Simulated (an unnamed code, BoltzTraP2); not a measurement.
# Strain and the band edges of TiO2 (invented, CdI2 type)

What does a small strain do to the gap and valleys of TiO2 (invented, CdI2 type)? The cell was relaxed beforehand at this level; its volume lies 2.1 % under that of the starting entry.

Main program and level: unnamed code; DFT PBE+D4, scalar-relativistic, plane waves, PAW.

## (1) Starting point

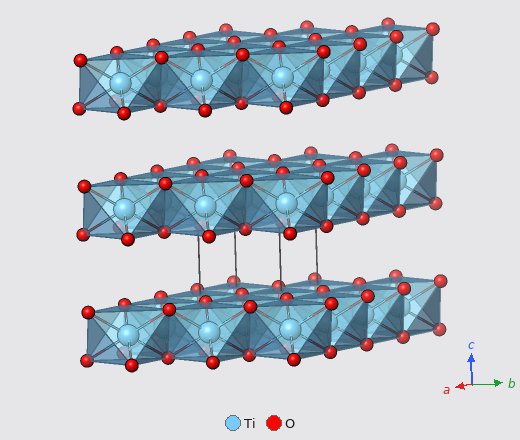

The cell as given, slightly off an axis (titanium blue, oxygen red). 3×2×2 cells are drawn. Some periodic images of atoms are drawn too.

Structure file:

```cif
data_structure
_symmetry_space_group_name_H-M 'P 1'
_symmetry_Int_Tables_number 1
_cell_length_a 2.9770
_cell_length_b 2.9770
_cell_length_c 4.6367
_cell_angle_alpha 90.000
_cell_angle_beta 90.000
_cell_angle_gamma 120.000
_cell_volume 35.59
loop_
_atom_site_label
_atom_site_type_symbol
_atom_site_fract_x
_atom_site_fract_y
_atom_site_fract_z
_atom_site_occupancy
Ti1 Ti 0.00000 0.00000 0.00000 1
O2 O 0.33333 0.66667 0.20769 1
O3 O 0.66667 0.33333 0.79231 1
```

## (2) Tight relaxation

The runs that follow take small differences, which need a base closer to rest than an ordinary relaxation gives.

The input, input.yaml:

```yaml
crystal:
  lattice:
    - [2.9769988087, 0.0, 0.0]
    - [-1.4884994044, 2.5781565954, 0.0]
    - [0.0, 0.0, 4.6366650279]
  atoms:
    - { symbol: Ti, position: [0.0, 0.0, 0.0] }
    - { symbol: O, position: [0.3333333333, 0.6666666667, 0.2076903963] }
    - { symbol: O, position: [0.6666666667, 0.3333333333, 0.7923096037] }
kpoints:
  mp_grid: { grid: [9, 9, 6] }
hamiltonian:
  xc: pbe
  dispersion: d4
scf:
  occupations: { method: fixed }
output:
  forces: true
  stress: true
  eigenvalues: true
relax:
  adjacent_minimum: "off"
  f_tol: 0.001
  max_steps: 60
  cell: { stress_tol: 0.01 }
```

The run is started by

```bash
$ dft run input.yaml --threads 2 --pin off --max-ram 5120MiB --backend cpu --events-out ev --progress --plain --runs-dir out
```

Numbers of over 12 decimals in the logs are rounded to 6 here.

The program printed:

```text
Engine: dft, x86_64-unknown-linux-gnu
Pseudopotentials: kind: paw
Pseudopotential: Ti, paw, valence charge 12, recommended cutoff 420 eV (normal), Ti.paw
Pseudopotential: O, paw, valence charge 6, recommended cutoff 420 eV (normal), O.paw
Functional definition: PBE
  parameter kappa = 0.804
  parameter beta = 0.066725
  exchange = pbe_x(kappa = kappa, mu = beta*pi^2/3)
[...]
F+E_penalty+E_count = -3638.80330100 eV   max|allowed force component| = 6.296e-5 eV/Å   (the final SCF, on the basis selected at the relaxed cell)
  cell:  # Å, volume = 35.5672 Å³
    - [2.977053, 2.8868018124525966e-11, 0]
    - [-1.488527, 2.578204, 0]
    - [0, 0, 4.633893]
  atoms:
    - { symbol: Ti, position: [0, 0, 0] }
    - { symbol: O, position: [0.333333, 0.666667, 0.207822] }
    - { symbol: O, position: [0.666667, 0.333333, 0.792178] }
[key lines of the parts left out:]
SCF converged after 6 iterations
Free energy (F): -3638.803301 eV
Fermi energy:    6.593604 eV
P = ⅓ Tr σ = 0.0020 GPa (0.020 kbar)
```

It took 4.3 s on 2 threads of Intel Xeon 6975P-C (Granite Rapids), shared host; peak memory 0.4 GiB.

Little changed from the start: no atom moved by 0.005 Å and no cell edge by 0.1 %.

Numbers from this step:

```yaml
free_energy: -3638.8033 eV
pressure: 0.002003 GPa
energy_per_atom: -1212.9344 eV
volume_per_atom: 11.86 Å³
vbm_k: 0.1111, 0.1111, 0
cbm_k: 0, 0, -0.5
gap_on_the_ground_state_mesh: 2.542 eV
direct_gap_on_the_ground_state_mesh: 2.736 eV
```

## (3) Curvature at the band edges

The curvature is taken from levels at small steps around each extremum, in 13 directions and at two step lengths.

The input, input.yaml:

```yaml
crystal:
  lattice:
    - [2.9770532342, 0.0, 0.0]
    - [-1.4885266171, 2.5782037292, 0.0]
    - [0.0, 0.0, 4.6338928988]
  atoms:
    - { symbol: Ti, position: [0.0, 0.0, 0.0] }
    - { symbol: O, position: [0.3333333333, 0.6666666667, 0.2078223908] }
    - { symbol: O, position: [0.6666666667, 0.3333333333, 0.7921776092] }
kpoints:
  mp_grid: { grid: [9, 9, 6] }
hamiltonian:
  xc: pbe
  dispersion: d4
scf:
  occupations: { method: gaussian, width: 0.01 }
  n_extra_bands: 9
output:
  eigenvalues: true
  eigenstates:
    kpoints:
      - [0.0, 0.0, -0.5]
      - [0.003790502, -0.001895251, -0.5]
      - [0.0, 0.003282671, -0.5]
      - [0.0, 0.0, -0.494099944]
      - [0.00268029, 0.000981054, -0.5]
      - [0.00268029, -0.003661344, -0.5]
      - [0.00268029, -0.001340145, -0.495828031]
      - [0.00268029, -0.001340145, -0.504171969]
      [... 204 more points cut here ...]
checkpoint:
  read: start.run
  write: ck
  compress: false
  write_wavefunctions: false
  write_every: 100000
```

The program printed:

```text
Warning: checkpoint.read: basis.xc_grid differs: saved 2, current 1 (points along each axis for each point of the dense box; where the key is left out runs that use forces, runs that use the stress, dielectric runs by a finite field, finite-displacement phonons, runs of phonons.displacement_patterns under a GGA or a meta-GGA, phonons by method: dfpt, dielectric runs by the response, runs on support functions, runs on [...]
[...]
--- Band table (eV; the first three rows and the last of 62) ---
  k-point 0: bands = [... 8 lower, 2.7300, 6.2406, 6.2406, 6.4168, 9.1526, 9.1526, 10.8451, 13.3442, ... 5 higher]
  k-point 1: bands = [... 8 lower, 2.7352, 6.1306, 6.2271, 6.2271, 9.1484, 9.1484, 10.8642, 13.3616, ... 5 higher]
  k-point 2: bands = [... 8 lower, 2.8609, 5.5028, 6.2004, 6.2004, 9.1399, 9.1399, 10.8925, 13.3966, ... 5 higher]
  k-point 61: bands = [... 8 lower, 3.7283, 5.0508, 5.0508, 5.1521, 9.4300, 10.4250, 10.4250, 12.8801, ... 5 higher]
[key lines of the parts left out:]
SCF converged after 2 iterations
Free energy (F): -3638.803387 eV
Fermi energy:    7.864616 eV
```

It took 1.9 s on 2 threads; peak memory 0.38 GiB.

Numbers from this step:

```yaml
free_energy: -3638.8034 eV
energy_per_atom: -1212.9345 eV
gap: 2.542 eV
least_direct_gap_at_the_extrema: 2.949 eV
```

Principal masses from central differences at 0.008 and 0.03 1/Å; none where several bands meet, where no mass tensor could be fitted or where the gap at the point is too small for a parabola. Band extrema:

```csv
band,point,k1,k2,k3,valleys in the zone,degeneracy,E - E_VBM (eV),direct gap there (eV),m1 (m_e),m2 (m_e),m3 (m_e),DOS mass of one valley (m_e),conductivity mass (m_e),non-parabolicity (1/eV)
conduction,A,0,0,-0.5,1,2,2.542,2.949,-,-,-,-,-,-
conduction,K,0.3333,0.3333,0,2,1,2.687,3.811,1.57,1.57,4.79,2.27,2.02,-
conduction,M,0,-0.5,0,3,1,2.784,3.974,1.68,2.27,40.2,5.36,2.83,-
valence,Γ-K 0.33,0.1098,0.1098,0,6,1,0,3.061,1.56,1.98,6.14,2.67,2.29,-
```

The refined gap is 2.542 eV, within a few meV of the value on the ground-state mesh.

## (4) Strained cell: uniform, +0.5 %

Uniform scaling of the cell gives the volume potentials and the stiffness against it.

The cell differs from the one that the last finished run ended in (a 2.977 → 2.992 Å, b 2.977 → 2.992 Å, c 4.634 → 4.657 Å).

The input, input.yaml:

```yaml
crystal:
  lattice:
    - [2.9919385004, 0.0, 0.0]
    - [-1.4959692502, 2.5910947479, 0.0]
    - [0.0, 0.0, 4.6570623633]
  atoms:
    - { symbol: Ti, position: [0.0, 0.0, 0.0] }
    - { symbol: O, position: [0.3333333333, 0.6666666667, 0.2078223908] }
    - { symbol: O, position: [0.6666666667, 0.3333333333, 0.7921776092] }
kpoints:
  mp_grid: { grid: [9, 9, 4] }
hamiltonian:
  xc: pbe
  dispersion: d4
scf:
  occupations: { method: gaussian, width: 0.01 }
  n_extra_bands: 7
output:
  forces: true
  stress: true
  eigenvalues: true
  eigenstates:
    kpoints:
      - [0.0, 0.0, 0.5]
      - [0.333333333, 0.333333333, 0.0]
      - [0.5, 0.5, 0.0]
      - [0.0, 0.5, 0.0]
      - [0.5, 0.0, 0.0]
      - [-0.219520056, 0.109760028, 0.0]
      - [-0.109760028, -0.109760028, 0.0]
      - [-0.109760028, 0.219520056, 0.0]
  write_potential: true
  volumetric_format: npy
relax:
  adjacent_minimum: "off"
  f_tol: 0.002
  max_steps: 30
```

The program printed:

```text
[...]
k-point 42: bands = [... 8 lower, 3.5310, 4.8892, 4.8892, 4.9896, 9.1899, 10.1957, 10.1957, 12.6031, ... 3 higher]
--- Relaxed structure (4 steps of the walk, 4 accepted, 0 SCFs on fresh bases) ---
  F+E_penalty+E_count = -3638.80061365 eV   max|allowed force component| = 4.913e-5 eV/Å
  atoms:
    - { symbol: Ti, position: [0, 0, 0.0] }
    - { symbol: O, position: [0.333333, 0.666667, 0.205571] }
    - { symbol: O, position: [0.666667, 0.333333, 0.794429] }
[key lines of the parts left out:]
SCF converged after 4 iterations
Free energy (F): -3638.800614 eV
Fermi energy:    7.661615 eV
P = ⅓ Tr σ = -1.5452 GPa (-15.452 kbar)
```

Wall time 2.6 s (2 threads); peak memory 0.38 GiB.

Step by step:

```csv
step,energy less that of the first step (eV),largest force component (eV/Å)
1,0.0000,0.2083
2,-0.0021,0.0326
3,-0.0022,0.0000
4,-0.0022,0.0000
```

The run keeps the 12 symmetry operations that it works with, so distortions that break them were not tested.

The atoms that moved most (Å):

```csv
atom,dx,dy,dz,length
O2,0.000,0.000,-0.010,0.010
O3,0.000,0.000,0.010,0.010
```

The relaxed structure:

```
Ti O
1.0
     2.99194    0.00000    0.00000
    -1.49597    2.59109    0.00000
     0.00000    0.00000    4.65706
Ti O
1 2
Cartesian
  0.0000 0.0000 0.0000
  0.0000 1.7274 0.9574
  1.4960 0.8637 3.6997
```

A gap read on the k-mesh alone can miss the band edges.

From the run's Fermi level; bands 1 to 12 are filled. Levels at the listed points:

```csv
k1,k2,k3,band 10 (eV),band 11 (eV),band 12 (eV),band 13 (eV),band 14 (eV),band 15 (eV)
0,0,0.5,-2.688,-1.666,-1.666,1.257,1.257,3.013
0.3333,0.3333,0,-2.988,-2.988,-2.373,1.379,2.554,2.554
0.5,0.5,0,-3.251,-2.737,-2.404,1.518,2.293,2.355
0,0.5,0,-3.251,-2.737,-2.404,1.518,2.293,2.355
0.5,0,0,-3.251,-2.737,-2.404,1.518,2.293,2.355
-0.2195,0.1098,0,-2.96,-2.374,-1.257,1.77,1.779,2.782
-0.1098,-0.1098,0,-2.96,-2.374,-1.257,1.77,1.779,2.782
-0.1098,0.2195,0,-2.96,-2.374,-1.257,1.77,1.779,2.782
```

The pressure is -1.55 GPa.

## (5) Strained cell: uniform, -0.5 %

The same strain reversed: the difference of the two runs gives the linear term.

The cell differs from the one that the last finished run ended in (a 2.992 → 2.962 Å, b 2.992 → 2.962 Å, c 4.657 → 4.611 Å).

Edit input.yaml of step 4 so:

```diff
@@ -2,5 +2,5 @@
   lattice:
-    - [2.9919385004, 0.0, 0.0]
-    - [-1.4959692502, 2.5910947479, 0.0]
-    - [0.0, 0.0, 4.6570623633]
+    - [2.962167968, 0.0, 0.0]
+    - [-1.481083984, 2.5653127106, 0.0]
+    - [0.0, 0.0, 4.6107234343]
   atoms:
```

The program printed:

```text
[...]
Crystal: 3 atoms, lattice volume = 35.036 Å³
Basis set: ecut = 420 eV, 687 PW (Γ), exchange–correlation on 40×40×64 points (8 copies of the dense FFT grid, shifted against one another)
Bands: 19, of which v1, the nominal top of the filled ones, is band 12 counted from 1 (11 counted from 0)
Symmetry: 12 space group operations
[...]
k-point 42: bands = [... 8 lower, 3.9291, 5.2161, 5.2161, 5.3183, 9.6758, 10.6579, 10.6579, 13.1622, ... 3 higher]
--- Relaxed structure (4 steps of the walk, 4 accepted, 0 SCFs on fresh bases) ---
  F+E_penalty+E_count = -3638.80048715 eV   max|allowed force component| = 2.822e-5 eV/Å
  atoms:
    - { symbol: Ti, position: [0, 0, 0.0] }
    - { symbol: O, position: [0.333333, 0.666667, 0.210091] }
    - { symbol: O, position: [0.666667, 0.333333, 0.789909] }
[key lines of the parts left out:]
SCF converged after 4 iterations
Free energy (F): -3638.800487 eV
Fermi energy:    8.072157 eV
P = ⅓ Tr σ = 1.6408 GPa (16.408 kbar)
```

Elapsed: 2.5 s, on 2 threads; peak memory 0.38 GiB.

Step by step:

```csv
step,energy less that of the first step (eV),largest force component (eV/Å)
1,0.0000,0.2185
2,-0.0022,0.0407
3,-0.0023,0.0000
4,-0.0023,0.0000
```

Forces are held to the 12 operations that the run works with; a distortion that breaks them can't arise in this run.

The atoms that moved most (Å):

```csv
atom,dx,dy,dz,length
O3,0.000,0.000,-0.010,0.010
O2,0.000,0.000,0.010,0.010
```

The relaxed structure:

```xyz
3
Lattice="2.9622 0.0000 0.0000 -1.4811 2.5653 0.0000 0.0000 0.0000 4.6107" Properties=species:S:1:pos:R:3 pbc="T T T"
Ti    0.0000    0.0000    0.0000
O     0.0000    1.7102    0.9687
O     1.4811    0.8551    3.6421
```

From the run's Fermi level; bands 1 to 12 are filled. Levels at the listed points:

```csv
k1,k2,k3,band 10 (eV),band 11 (eV),band 12 (eV),band 13 (eV),band 14 (eV),band 15 (eV)
0,0,0.5,-2.802,-1.69,-1.69,1.285,1.285,3.063
0.3333,0.3333,0,-3.09,-3.09,-2.418,1.454,2.616,2.616
0.5,0.5,0,-3.386,-2.732,-2.518,1.505,2.385,2.47
0,0.5,0,-3.386,-2.732,-2.518,1.505,2.385,2.47
0.5,0,0,-3.386,-2.732,-2.518,1.505,2.385,2.47
-0.2195,0.1098,0,-3.014,-2.405,-1.284,1.8,1.81,2.829
-0.1098,-0.1098,0,-3.014,-2.405,-1.284,1.8,1.81,2.829
-0.1098,0.2195,0,-3.014,-2.405,-1.284,1.8,1.81,2.829
```

The pressure is 1.64 GPa.

## (6) Strained cell: along x, +0.5 %

A stretch along x gives the potentials and stresses for that axis.

The cell differs from the one that the last finished run ended in (a 2.962 → 2.992 Å, b 2.962 → 2.981 Å, c 4.611 → 4.634 Å).

Edit input.yaml of step 5 so:

```diff
@@ -2,5 +2,5 @@
   lattice:
-    - [2.962167968, 0.0, 0.0]
-    - [-1.481083984, 2.5653127106, 0.0]
-    - [0.0, 0.0, 4.6107234343]
+    - [2.9919385004, 0.0, 0.0]
+    - [-1.4959692502, 2.5782037292, 0.0]
+    - [0.0, 0.0, 4.6338928988]
   atoms:
```

The program printed:

```text
[...]
Crystal: 3 atoms, lattice volume = 35.745 Å³
Basis set: ecut = 420 eV, 687 PW (Γ), exchange–correlation on 40×40×64 points (8 copies of the dense FFT grid, shifted against one another)
Bands: 19, of which v1, the nominal top of the filled ones, is band 12 counted from 1 (11 counted from 0)
Symmetry: 4 space group operations
[...]
k-point 94: bands = [... 8 lower, 3.8524, 4.5070, 4.8688, 6.0667, 9.7518, 10.1396, 10.1417, 12.5030, ... 3 higher]
--- Relaxed structure (3 steps of the walk, 3 accepted, 0 SCFs on fresh bases) ---
  F+E_penalty+E_count = -3638.80230782 eV   max|allowed force component| = 9.998e-4 eV/Å
  atoms:
    - { symbol: Ti, position: [0.0, 0.0, 0.0] }
    - { symbol: O, position: [0.333401, 0.666801, 0.207180] }
    - { symbol: O, position: [0.666599, 0.333199, 0.792820] }
[key lines of the parts left out:]
SCF converged after 5 iterations
Free energy (F): -3638.802308 eV
Fermi energy:    7.795806 eV
P = ⅓ Tr σ = -0.7448 GPa (-7.448 kbar)
```

Wall time 3.3 s (2 threads); peak memory 0.41 GiB; 6.2 s of CPU time.

No atom moved by 0.005 Å in the relaxation.

From the run's Fermi level; bands 1 to 12 are filled. Levels at the listed points:

```csv
k1,k2,k3,band 10 (eV),band 11 (eV),band 12 (eV),band 13 (eV),band 14 (eV),band 15 (eV)
0,0,0.5,-2.72,-1.68,-1.659,1.257,1.278,3.03
0.3333,0.3333,0,-3.027,-2.997,-2.378,1.399,2.564,2.584
0.5,0.5,0,-3.282,-2.725,-2.439,1.523,2.309,2.389
0,0.5,0,-3.287,-2.754,-2.425,1.513,2.326,2.396
0.5,0,0,-3.282,-2.725,-2.439,1.523,2.309,2.389
-0.2195,0.1098,0,-2.969,-2.368,-1.257,1.783,1.787,2.798
-0.1098,-0.1098,0,-2.972,-2.382,-1.257,1.783,1.79,2.798
-0.1098,0.2195,0,-2.972,-2.382,-1.257,1.783,1.79,2.798
```

## (7) Strained cell: along x, -0.5 %

The same strain reversed: the difference of the two runs gives the linear term.

The cell differs from the one that the last finished run ended in (a 2.992 → 2.962 Å, b 2.981 → 2.973 Å, γ 120.1 → 119.9°).

Edit input.yaml of step 6 so:

```diff
@@ -2,4 +2,4 @@
   lattice:
-    - [2.9919385004, 0.0, 0.0]
-    - [-1.4959692502, 2.5782037292, 0.0]
+    - [2.962167968, 0.0, 0.0]
+    - [-1.481083984, 2.5782037292, 0.0]
     - [0.0, 0.0, 4.6338928988]
```

The program printed:

```text
[...]
Crystal: 3 atoms, lattice volume = 35.389 Å³
Basis set: ecut = 420 eV, 687 PW (Γ), exchange–correlation on 40×40×64 points (8 copies of the dense FFT grid, shifted against one another)
Bands: 19, of which v1, the nominal top of the filled ones, is band 12 counted from 1 (11 counted from 0)
Symmetry: 4 space group operations
[...]
k-point 94: bands = [... 8 lower, 3.9706, 4.5686, 4.9835, 6.1540, 9.8908, 10.2633, 10.3765, 12.7710, ... 3 higher]
--- Relaxed structure (3 steps of the walk, 3 accepted, 0 SCFs on fresh bases) ---
  F+E_penalty+E_count = -3638.80226704 eV   max|allowed force component| = 1.341e-3 eV/Å
  atoms:
    - { symbol: Ti, position: [0, 0.0, 0.0] }
    - { symbol: O, position: [0.333257, 0.666513, 0.208472] }
    - { symbol: O, position: [0.666743, 0.333487, 0.791528] }
[key lines of the parts left out:]
SCF converged after 5 iterations
Free energy (F): -3638.802267 eV
Fermi energy:    7.923591 eV
P = ⅓ Tr σ = 0.7690 GPa (7.690 kbar)
```

Wall time 3.2 s (2 threads); peak memory 0.41 GiB; 6.1 s of CPU time.

No atom moved by 0.005 Å in the relaxation.

From the run's Fermi level; bands 1 to 12 are filled. Levels at the listed points:

```csv
k1,k2,k3,band 10 (eV),band 11 (eV),band 12 (eV),band 13 (eV),band 14 (eV),band 15 (eV)
0,0,0.5,-2.758,-1.687,-1.665,1.274,1.296,3.057
0.3333,0.3333,0,-3.07,-3.039,-2.403,1.443,2.597,2.618
0.5,0.5,0,-3.344,-2.734,-2.471,1.514,2.365,2.459
0,0.5,0,-3.339,-2.704,-2.486,1.523,2.362,2.438
0.5,0,0,-3.344,-2.734,-2.471,1.514,2.365,2.459
-0.2195,0.1098,0,-2.995,-2.4,-1.274,1.803,1.808,2.825
-0.1098,-0.1098,0,-2.991,-2.386,-1.274,1.8,1.808,2.825
-0.1098,0.2195,0,-2.991,-2.386,-1.274,1.8,1.808,2.825
```

## (8) Strained cell: along z, +0.5 %

A stretch along z gives the potentials and stresses for that axis.

The cell differs from the one that the last finished run ended in (a 2.962 → 2.977 Å, c 4.634 → 4.657 Å; other edges change by under 0.2 %).

Edit input.yaml of step 7 so:

```diff
@@ -2,5 +2,5 @@
   lattice:
-    - [2.962167968, 0.0, 0.0]
-    - [-1.481083984, 2.5782037292, 0.0]
-    - [0.0, 0.0, 4.6338928988]
+    - [2.9770532342, 0.0, 0.0]
+    - [-1.4885266171, 2.5782037292, 0.0]
+    - [0.0, 0.0, 4.6570623633]
   atoms:
```

The program printed:

```text
[...]
Crystal: 3 atoms, lattice volume = 35.745 Å³
Basis set: ecut = 420 eV, 687 PW (Γ), exchange–correlation on 40×40×64 points (8 copies of the dense FFT grid, shifted against one another)
Bands: 19, of which v1, the nominal top of the filled ones, is band 12 counted from 1 (11 counted from 0)
Symmetry: 12 space group operations
[...]
k-point 42: bands = [... 8 lower, 3.6503, 4.9726, 4.9726, 5.0858, 9.3539, 10.3506, 10.3506, 12.8022, ... 3 higher]
--- Relaxed structure (3 steps of the walk, 3 accepted, 0 SCFs on fresh bases) ---
  F+E_penalty+E_count = -3638.80334521 eV   max|allowed force component| = 9.803e-5 eV/Å
  atoms:
    - { symbol: Ti, position: [0, 0, 0.0] }
    - { symbol: O, position: [0.333333, 0.666667, 0.206856] }
    - { symbol: O, position: [0.666667, 0.333333, 0.793144] }
[key lines of the parts left out:]
SCF converged after 5 iterations
Free energy (F): -3638.803345 eV
Fermi energy:    7.787870 eV
P = ⅓ Tr σ = -0.0714 GPa (-0.714 kbar)
```

Elapsed: 1.9 s, on 2 threads; peak memory 0.39 GiB; 3.6 s of CPU time.

From the run's Fermi level; bands 1 to 12 are filled. Levels at the listed points:

```csv
k1,k2,k3,band 10 (eV),band 11 (eV),band 12 (eV),band 13 (eV),band 14 (eV),band 15 (eV)
0,0,0.5,-2.726,-1.673,-1.673,1.274,1.274,3.04
0.3333,0.3333,0,-3.031,-3.031,-2.399,1.422,2.587,2.587
0.5,0.5,0,-3.31,-2.727,-2.446,1.517,2.341,2.414
0,0.5,0,-3.31,-2.727,-2.446,1.517,2.341,2.414
0.5,0,0,-3.31,-2.727,-2.446,1.517,2.341,2.414
-0.2195,0.1098,0,-2.982,-2.387,-1.274,1.791,1.793,2.809
-0.1098,-0.1098,0,-2.982,-2.387,-1.274,1.791,1.793,2.809
-0.1098,0.2195,0,-2.982,-2.387,-1.274,1.791,1.793,2.809
```

(Part 1 of 2 ends here.)

[Launcher and loader lines and one remark on files are left out of these logs.]

[Logs are printed without paths, hosts, clocks, repeated set-up lines and the standing remarks that a program may print on its own settings, such as how far it seeks lower states.]

[Hosts, paths, dates, database ids (printed as entryN), source tags and the programs' standing remarks are cut or masked in the printed files.]
